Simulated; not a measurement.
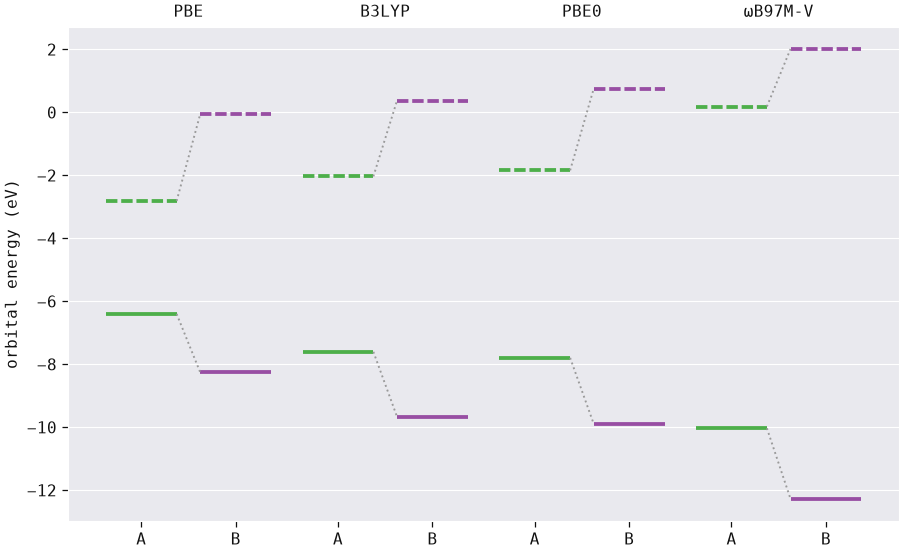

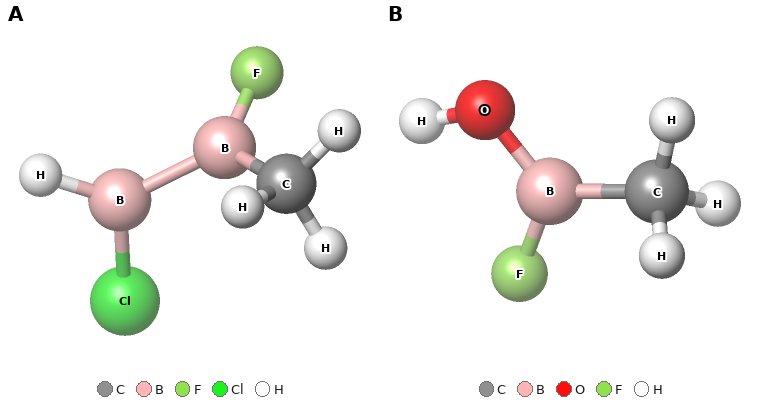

One change: A, CH₄B₂ClF (SMILES CB(F)BCl), becomes B, CH₄BFO (SMILES CB(O)F). BHCl (bound through B) on B is replaced by OH. HOMO (solid) and LUMO (dashed) computed in def2-TZVPP at PBE0-D4/def2-TZVP geometries, both minima by their frequencies, gas phase. Empty levels above zero depend strongly on the basis.

What does the change do to HOMO and LUMO?

PBE: the HOMO falls by 1.86 eV, the LUMO rises by 2.76 eV, and the separation goes from 3.59 to 8.21 eV. B3LYP: the HOMO falls by 2.06 eV, the LUMO rises by 2.40 eV, and the separation goes from 5.57 to 10.04 eV. PBE0: the HOMO falls by 2.10 eV, the LUMO rises by 2.60 eV, and the separation goes from 5.96 to 10.65 eV. ωB97M-V: the HOMO falls by 2.24 eV, the LUMO rises by 1.83 eV, and the separation goes from 10.22 to 14.29 eV.

Do the functionals agree on the effect?

They agree on the direction for both levels; the HOMO shift lies between −2.24 and −1.86 eV and the LUMO shift between 1.83 and 2.76 eV, while the separations themselves differ by up to 6.6 eV between functionals.

Caveats: one conformer of each flexible molecule.
